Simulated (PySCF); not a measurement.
# C$_{2}$H$_{7}$CuOS (SMILES C[S](C)->[Cu][OH]): what the fields show

Input

```
{"job": {"kind": "uv", "xc": "wB97X-D", "basis": "def2-SVPD", "ip": true, "nstates": 15}, "charge": 0, "multiplicity": 1}
Cu     0.417512    -0.793963    -1.588764
S      0.308414    -0.637620     0.578701
C     -1.426915    -0.277079     0.942858
C      1.066049     0.958373     0.971233
H     -1.787263     0.568764     0.342210
H     -1.545443    -0.068317     2.015700
H     -1.998027    -1.177483     0.681269
H      0.618976     1.762828     0.371974
H      0.954190     1.168535     2.044551
H      2.132108     0.871520     0.724624
O      0.467049    -0.828754    -3.365877
H      0.908820    -1.629554    -3.667489
```

Command:

```sh
OMP_NUM_THREADS=1 python probes_run.py task.json out
```

Geometry: PBE0-D3(BJ)/def2-SVP.

Method: wB97X-D/def2-SVPD, SCF density, gas phase in PySCF.

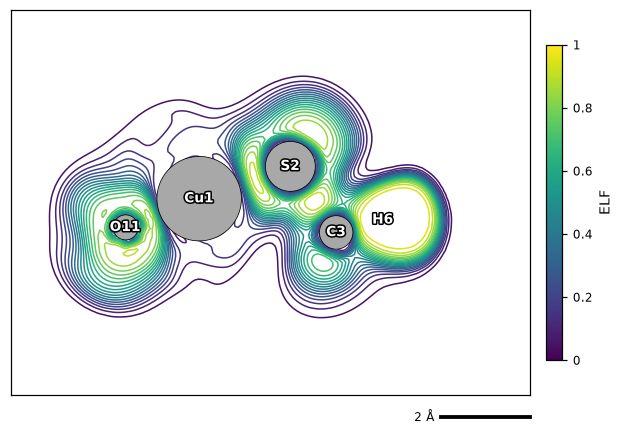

Figure 1. ELF on the plane of atoms Cu1, S2 and C3. Grey discs cover the atomic cores.

Question: Read the bonding off the picture.

Answer:
- Atoms in the plane: Cu, S, C, H and O.
- Cu–O (1.78 Å): the ELF peaks at about 0.85 in the valence shell of O, 0.6 Å from its nucleus, and is about 0.15 at the midpoint.
- C–S (1.81 Å): the ELF peaks at about 0.95 between the atoms; a covalent bond.
- Cu–S (2.18 Å): the ELF peaks at about 0.90 between the atoms.
- C–H (1.10 Å): the ELF climbs to about 1 towards the hydrogen, as it does in any bond to H (a covalent bond by its length).

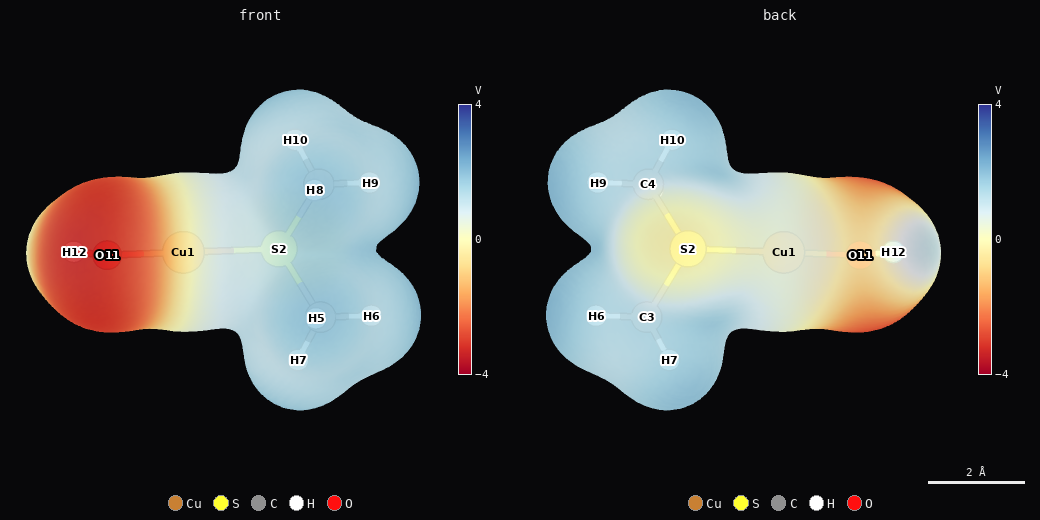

Figure 2. The electrostatic potential painted on the density surface at 0.004 e/bohr³, seen from the front and from behind; the colour scale runs from red (negative) to blue (positive).

Question: Describe the electrostatic potential map.

Answer: The most negative region (about −3.3 V) lies over O11, the most positive (about +2.0 V) over H6 and H9. O11 is a likely acceptor of a hydrogen bond.

Question: What dipole moment does the calculation give?

Answer: Its dipole moment is 6.96 D.

The TDDFT wB97X-D/def2-SVPD run behind this (12 atoms in its input) took 1.8 min of wall time on one thread of Arm Neoverse V1, with a peak memory of 0.94 GiB. The host was shared with other jobs, which can slow a run.
